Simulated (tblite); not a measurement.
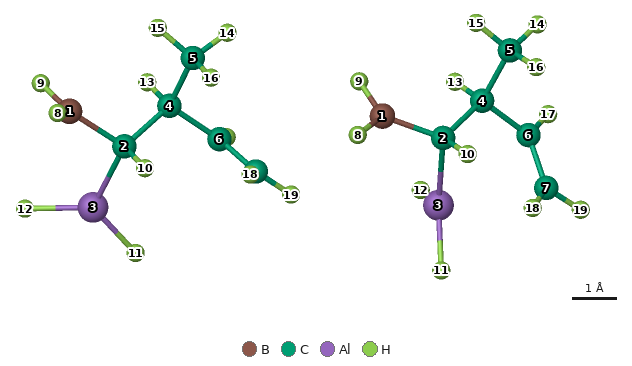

Two geometries of C$_{5}$H$_{12}$AlB, drawn at one scale. One is the start of a relaxation, the other its converged end. Style: ball-and-stick. Shown at a tilt.

Computed with tblite 0.8.0, GFN2-xTB geometry optimisation, gas phase. 

> Which geometry has the lower energy?

The right one is the relaxed one. The energy falls by 66.8 kJ/mol in 206 geometry steps. The largest move after the best rigid fit is that of H12, 2.09 Å. By element the largest moves are H 2.09 Å, C 0.80 Å, Al 0.71 Å, B 0.16 Å. Near-neighbour distances that change, for instance: Al3–C7 3.902 → 2.518 Å, Al3–C6 3.312 → 2.645 Å, B1–C2 1.597 → 1.525 Å, Al3–H12 1.610 → 1.554 Å. Among the angles between lasting bonds that change: Al3–C2–C4 113.1° → 94.2°, B1–C2–C4 112.2° → 118.8°, B1–C2–H10 107.6° → 114.0°. Among other motions, groups turn about C2–Al3 by about 75°, C4–C6 by about 45°, B1–C2 by about 30°.

The GFN2-xTB geometry optimisation behind this (19 atoms in its input) took 1.7 s of wall time on one thread of Arm Neoverse V1, with a peak memory of 0.18 GiB. The host was shared with other jobs, which can slow a run.
